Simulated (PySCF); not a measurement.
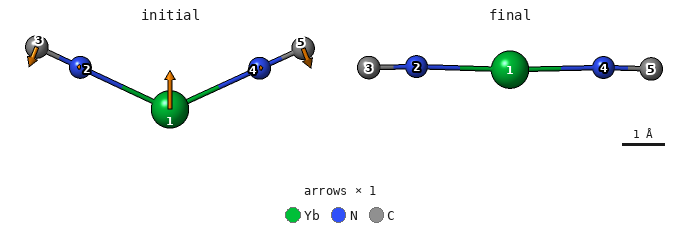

The structure of YbC₂N₂ before (left) and after (right) a relaxation, at one scale. The orange arrows give the displacements, at their true length.

The picture is a ball-and-stick view, seen at a tilt.

Theory: RKS PBE0, Yb lcecp-0-SVP with ECP60, N def2-SVP, C def2-SVP; non-relativistic Hamiltonian with scalar-relativistic core potentials; density fitting (PySCF). Settings: symmetry kept (C2v).

> Describe what moved and what it gained.

Over 19 geometry steps the energy falls by 0.220 eV. The largest force component goes from 1.3 to 0.0047 eV/Å. The forces were under the threshold at step 8 (counted from 0), but the run went on from there. The atom that moves furthest after the best rigid fit is Yb1 (0.95 Å). Largest moves by element: Yb 0.95 Å, C 0.53 Å, N 0.10 Å. Near-neighbour distances that change, for instance: Yb1–N2 2.434 → 2.318 Å. Among the angles between lasting bonds that change: N2–Yb1–N4 131.8° → 176.9°, Yb1–N2–C3 180.0° → 177.1°.

Timing: the PySCF run behind this (5 atoms in its input) took 49 s of wall time on 2 threads of Arm Neoverse V1. The host was shared with other jobs.
